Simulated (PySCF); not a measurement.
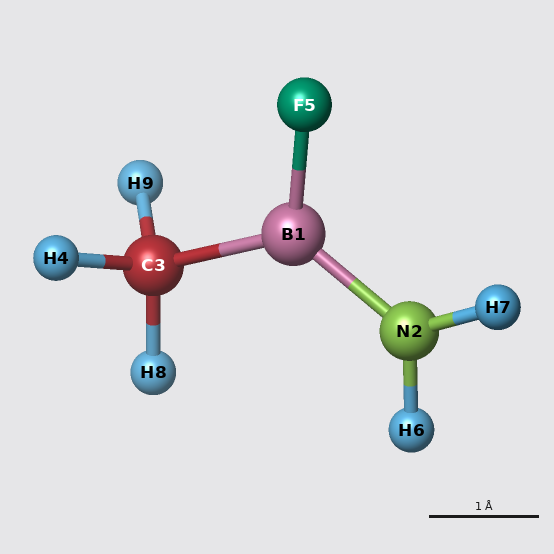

Numbered structure. The computed structure is the end point of a PBE0-D4/def2-TZVP optimisation. No frequency run is at hand to confirm it as a minimum.

List the bonds and their lengths.

```tsv
bond	length (Å)
B1–N2	1.396
B1–C3	1.566
B1–F5	1.347
N2–H6	1.003
N2–H7	1.006
C3–H4	1.094
C3–H8	1.091
C3–H9	1.094
```

Timing: the PBE0-D4/def2-TZVP run behind this (9 atoms in its input) took 4.9 min of wall time on 4 threads of virtual AMD Turin. The host was shared with other jobs.
